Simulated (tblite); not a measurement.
## Run report: In$_{2}$SbAs, single-point calculation

System: In$_{2}$SbAs (4 atoms in the cell).
Method: GFN2-xTB tight binding on a periodic cluster of cells at the zone centre (tblite 0.8.0).

The structure was built on a prototype by a generator; it need not be a known phase. The run did not end well. The geometry comes from this level: r2SCAN.

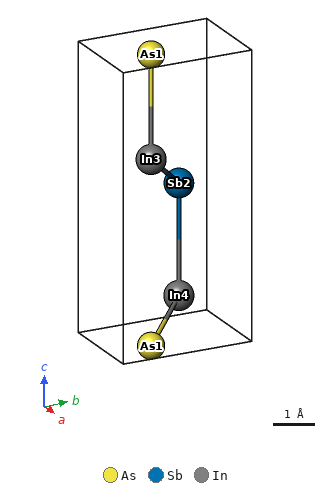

The structure as given in the input (ball-and-stick view of the cell of the calculation, seen slightly off an axis; atoms are numbered from 1 in the order of the input). Near neighbours in the crystal (not all of them lie inside the picture): As has 4 In at 2.65 to 2.71 Å; Sb has 4 In at 2.79 to 2.84 Å; In has 1 As at 2.65 Å and 3 Sb at 2.79 Å; In has 3 As at 2.71 Å and 1 Sb at 2.84 Å.

Input file
```python
import json
from ase import Atoms
from ase.build import make_supercell
from ase.units import Bohr, GPa, Hartree
from tblite.interface import Calculator

atoms = Atoms(['As', 'Sb', 'In', 'In'],
              cell=[[4.470191, 0.0, 0.0], [-2.235096, 3.871299, -0.0], [0.0, -0.0, 7.36001]],
              scaled_positions=[[0.666667, 0.333333, 0.000884], [0.333333, 0.666667, 0.49751], [0.666667, 0.333333, 0.640379], [0.333333, 0.666667, 0.111227]],
              pbc=True)
cluster = make_supercell(atoms, [[3, 0, 0], [0, 3, 0], [0, 0, 2]])
calc = Calculator('GFN2-xTB', cluster.numbers, cluster.positions / Bohr, lattice=cluster.cell[:] / Bohr, periodic=cluster.pbc)
calc.set('temperature', 0.02 / Hartree)
calc.set('max-iter', 150)
res = calc.singlepoint()
levels = res.get('orbital-energies') * Hartree
nv = round(res.get('orbital-occupations').sum() / 2)
cells = len(cluster) // len(atoms)
out = {'energy_per_cell': res.get('energy') * Hartree / cells, 'homo': levels[nv - 1], 'lumo': levels[nv],
       'stress': (-res.get('virial') * Hartree / cluster.get_volume() / GPa).tolist(), 'charges': res.get('charges')[:len(atoms)].tolist(), 'electrons': 2 * nv / cells}
json.dump(out, open('results.json', 'w'))
for key, value in out.items():
    print(key, value)
```

Machine: 1 thread of Intel Xeon @ 2.50GHz (Skylake/Cascade Lake), 64 GiB of memory available, shared host.

Launch command:
```bash
python run.py
```

Log
```
------------------------------------------------------------
  cycle        total energy    energy error   density error
------------------------------------------------------------
      1     -123.3443698174  -1.2369111E+02   3.5679982E-01
      2     -104.0776636730   1.9266706E+01   9.9364789E-01
      3     -126.3735149548  -2.2295851E+01   3.7174440E-01
      4     -126.1773732533   1.9614170E-01   3.9430711E-01
      5     -125.9901029072   1.8727035E-01   4.2281655E-01
      6     -124.6736970711   1.3164058E+00   4.5143527E-01
      7     -124.5813611753   9.2335896E-02   4.5071545E-01
      8     -125.5086668083  -9.2730563E-01   3.9264906E-01
      9     -126.3030592078  -7.9439240E-01   3.4683141E-01
     10     -126.1274646452   1.7559456E-01   3.5622648E-01
     11     -126.2911685032  -1.6370386E-01   3.4220165E-01
     12     -127.4398261801  -1.1486577E+00   2.4180173E-01
     13     -127.5102226655  -7.0396485E-02   1.9083109E-01
     14     -128.3257594430  -8.1553678E-01   9.1470262E-02
     15     -128.2461404086   7.9619034E-02   1.1232620E-01
     16     -128.2602163973  -1.4075989E-02   1.0697609E-01
     17     -128.3260688773  -6.5852480E-02   8.9209523E-02
     18     -128.2828686152   4.3200262E-02   8.8265344E-02
     19     -128.3634946778  -8.0626063E-02   7.6887468E-02
     20     -128.4063594719  -4.2864794E-02   5.2197006E-02
     21     -128.4237587136  -1.7399242E-02   4.8668524E-02
     22     -128.4122333686   1.1525345E-02   4.1578332E-02
     23     -128.4275179739  -1.5284605E-02   3.8188336E-02
     24     -128.4391635861  -1.1645612E-02   3.2146669E-02
     25     -128.4399240805  -7.6049441E-04   3.1616993E-02
     26     -128.4418840332  -1.9599527E-03   3.1000116E-02
     27     -128.4418692909   1.4742341E-05   3.0996801E-02
     28     -128.4416882570   1.8103385E-04   3.1199514E-02
     29     -128.4425052066  -8.1694957E-04   3.1826046E-02
     30     -128.4419258564   5.7935015E-04   3.3724771E-02
     31     -128.4418773681   4.8488365E-05   3.4031618E-02
     32     -128.4419282640  -5.0895906E-05   3.2692567E-02
     33     -128.4414604611   4.6780288E-04   3.0002656E-02
     34     -128.4421907191  -7.3025802E-04   2.7107425E-02
     35     -128.4431663512  -9.7563212E-04   2.5227055E-02
     36     -128.4431511480   1.5203285E-05   2.5262295E-02
     37     -128.4429190804   2.3206754E-04   2.5206665E-02
     38     -128.4424992709   4.1980949E-04   2.4087123E-02
     39     -128.4426708673  -1.7159633E-04   2.2344205E-02
     40     -128.4432199977  -5.4913042E-04   2.0966974E-02
     41     -128.4432688817  -4.8884059E-05   2.0908396E-02
     42     -128.4427429175   5.2596427E-04   2.0822983E-02
     43     -128.4437686286  -1.0257111E-03   1.7273774E-02
     44     -128.4453940043  -1.6253757E-03   1.3171585E-02
     45     -128.4463663137  -9.7230935E-04   1.0158205E-02
     46     -128.4466309460  -2.6463232E-04   8.5614209E-03
     47     -128.4466456691  -1.4723171E-05   7.6567656E-03
     48     -128.4467691320  -1.2346284E-04   7.1197752E-03
     49     -128.4466588302   1.1030181E-04   7.5876293E-03
     50     -128.4466357408   2.3089355E-05   7.8337885E-03
     51     -128.4466847918  -4.9050936E-05   7.6230395E-03
     52     -128.4467434507  -5.8658945E-05   7.1161963E-03
     53     -128.4467414425   2.0081802E-06   7.1057274E-03
     54     -128.4467308301   1.0612391E-05   7.2175024E-03
     55     -128.4466874320   4.3398137E-05   7.3092280E-03
     56     -128.4468018472  -1.1441517E-04   6.2247985E-03
     57     -128.4469916522  -1.8980503E-04   4.5731366E-03
     58     -128.4469903467   1.3054702E-06   4.5823854E-03
     59     -128.4469668391   2.3507681E-05   4.5822906E-03
     60     -128.4469989253  -3.2086259E-05   4.1367129E-03
     61     -128.4470621897  -6.3264340E-05   3.4615451E-03
     62     -128.4470936379  -3.1448213E-05   3.1420238E-03
     63     -128.4471196981  -2.6060253E-05   3.1124741E-03
     64     -128.4471041048   1.5593362E-05   3.1753538E-03
     65     -128.4470640538   4.0050915E-05   3.3980406E-03
     66     -128.4470137778   5.0276048E-05   3.6290703E-03
     67     -128.4470210263  -7.2485056E-06   3.6377871E-03
     68     -128.4470786979  -5.7671601E-05   3.3069446E-03
     69     -128.4471494101  -7.0712242E-05   2.7767809E-03
     70     -128.4471467841   2.6260604E-06   2.8010355E-03
     71     -128.4471485084  -1.7243607E-06   2.6344042E-03
     72     -128.4472185858  -7.0077357E-05   1.7325356E-03
     73     -128.4472342856  -1.5699754E-05   1.5807433E-03
     74     -128.4472331549   1.1306433E-06   1.5820739E-03
     75     -128.4472301891   2.9658457E-06   1.4826575E-03
     76     -128.4472376450  -7.4559381E-06   1.4051058E-03
     77     -128.4472539119  -1.6266873E-05   1.3830461E-03
     78     -128.4472724083  -1.8496408E-05   1.2801706E-03
     79     -128.4472894352  -1.7026968E-05   1.0642880E-03
     80     -128.4472901623  -7.2704123E-07   1.0397071E-03
     81     -128.4472902333  -7.1042138E-08   1.0416952E-03
     82     -128.4472931823  -2.9489930E-06   1.0948734E-03
     83     -128.4472962841  -3.1018101E-06   1.0627447E-03
     84     -128.4472965523  -2.6817486E-07   9.9489966E-04
     85     -128.4472953832   1.1690601E-06   9.0415643E-04
     86     -128.4472946652   7.1809237E-07   8.4417123E-04
     87     -128.4472943656   2.9956104E-07   8.2190325E-04
     88     -128.4472949966  -6.3098869E-07   8.4844539E-04
     89     -128.4472949679   2.8643171E-08   9.1492131E-04
     90     -128.4472951759  -2.0799010E-07   8.8780661E-04
     91     -128.4472968036  -1.6276530E-06   8.8708505E-04
     92     -128.4472954903   1.3132756E-06   9.6016758E-04
     93     -128.4472895604   5.9299363E-06   1.0413959E-03
     94     -128.4472892751   2.8531187E-07   1.0495068E-03
     95     -128.4472893713  -9.6248471E-08   1.0499787E-03
     96     -128.4472888527   5.1863097E-07   1.0541665E-03
     97     -128.4472876683   1.1844203E-06   1.0561902E-03
     98     -128.4472902138  -2.5455699E-06   9.7062640E-04
     99     -128.4472899898   2.2405123E-07   9.4917883E-04
    100     -128.4472872376   2.7521486E-06   9.8052573E-04
    101     -128.4472871012   1.3642398E-07   9.4681454E-04
    102     -128.4472885962  -1.4950015E-06   9.0274973E-04
    103     -128.4472879777   6.1855249E-07   9.1298576E-04
    104     -128.4472881820  -2.0433814E-07   8.0472159E-04
    105     -128.4472912211  -3.0391335E-06   6.9028633E-04
    106     -128.4472916067  -3.8557465E-07   7.2481295E-04
    107     -128.4472940788  -2.4721019E-06   7.2962393E-04
    108     -128.4472961922  -2.1133507E-06   7.0909191E-04
    109     -128.4472949035   1.2886228E-06   7.3384782E-04
    110     -128.4472955248  -6.2129192E-07   7.0669110E-04
    111     -128.4472976481  -2.1232748E-06   6.3007030E-04
    112     -128.4472987782  -1.1301036E-06   5.3414226E-04
    113     -128.4472986390   1.3921252E-07   4.8580335E-04
    114     -128.4472986368   2.1639437E-09   4.8556573E-04
    115     -128.4472986680  -3.1216246E-08   4.8629935E-04
    116     -128.4472981911   4.7693479E-07   4.3499941E-04
    117     -128.4472971425   1.0485889E-06   3.6955525E-04
    118     -128.4472973251  -1.8253965E-07   3.5208120E-04
    119     -128.4472979283  -6.0325434E-07   3.6616242E-04
    120     -128.4472979902  -6.1887079E-08   3.7319551E-04
    121     -128.4472980360  -4.5837396E-08   3.7138191E-04
    122     -128.4472980761  -4.0072877E-08   3.4403605E-04
    123     -128.4472980934  -1.7311919E-08   3.0145394E-04
    124     -128.4472981015  -8.1083442E-09   2.9414167E-04
    125     -128.4472980976   3.9647716E-09   2.9350045E-04
    126     -128.4472982591  -1.6151165E-07   2.6962394E-04
    127     -128.4472984472  -1.8809450E-07   2.2936640E-04
    128     -128.4472983611   8.6047123E-08   2.1943172E-04
    129     -128.4472991724  -8.1123642E-07   1.6132780E-04
    130     -128.4472993275  -1.5509585E-07   1.4271594E-04
    131     -128.4472992889   3.8566185E-08   1.5538288E-04
    132     -128.4472994240  -1.3512138E-07   1.4558176E-04
    133     -128.4472996158  -1.9182863E-07   1.0077197E-04
    134     -128.4472996989  -8.3029875E-08   7.3339267E-05
    135     -128.4472997068  -7.9807023E-09   7.1002391E-05
    136     -128.4472996941   1.2765696E-08   7.3388974E-05
    137     -128.4472997531  -5.8985790E-08   5.5860731E-05
    138     -128.4472997778  -2.4682180E-08   4.9007876E-05
    139     -128.4472997932  -1.5450610E-08   4.9529671E-05
    140     -128.4472997910   2.2139091E-09   4.8319156E-05
    141     -128.4472997933  -2.3241569E-09   5.1865830E-05
    142     -128.4472997898   3.4871448E-09   5.2030181E-05
    143     -128.4472997997  -9.9050510E-09   3.5497505E-05
    144     -128.4472997497   5.0074135E-08   5.1825974E-05
    145     -128.4472997362   1.3456940E-08   6.2211455E-05
    146     -128.4472997494  -1.3190260E-08   5.9639276E-05
    147     -128.4472997414   8.0311224E-09   6.0202058E-05
    148     -128.4472997473  -5.9883689E-09   5.5336690E-05
    149     -128.4472997504  -3.0669582E-09   5.0102499E-05
    150     -128.4472997373   1.3134695E-08   5.2177879E-05
------------------------------------------------------------

 total:                            1 min,59.749 sec
tblite.exceptions.TBLiteRuntimeError: SCF not converged in 150 cycles
```

Outcome

```tsv
quantity	value
outcome	not converged
space group (tolerance 0.01 Å)	P3m1 (156)
wall time	2 min
peak memory	0.14 GiB
```

The run did not converge. Its last values are not results.
